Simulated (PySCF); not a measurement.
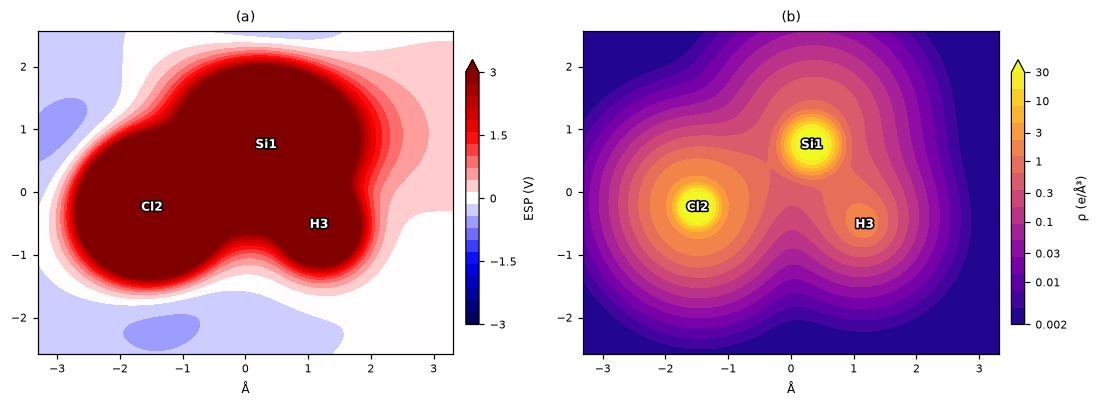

The picture shows: ClHSi (Monochlorosilylene). (a) molecular electrostatic potential; (b) electron density on the molecular plane.

Geometry: PBE0-D3(BJ)/def2-TZVP.

The calculation used PBE0/pcSseg-2, SCF density, gas phase, non-relativistic (PySCF 2.14.0).

The calculation's input:

```
{"job": {"kind": "nmr", "xc": "PBE0", "basis": "pcSseg-2"}, "charge": 0, "multiplicity": 1}
Si    -0.174121     0.770037    -0.057497
Cl     1.590616    -0.325025    -0.078800
H     -1.083299    -0.459070    -0.081437
```

Command:

```sh
OMP_NUM_THREADS=1 python probes_run.py task.json out
```

What do the fields say about this system?

- The section cuts through Si, Cl and H sites.
- Si–Cl (2.08 Å): the density is about 0.87 e/Å³ at the midpoint.
- Si–H (1.53 Å): the density is about 0.79 e/Å³ at the midpoint.
- Outside the dense part of the molecule the potential is most negative (−0.5 V) near Cl2.

Timing: the PBE0/pcSseg-2 NMR shielding run behind this (3 atoms in its input) needed 3.2 s of wall time on one thread of Intel Xeon 6975P-C, with a peak memory of 0.36 GiB. The host was shared, so the time is rough.
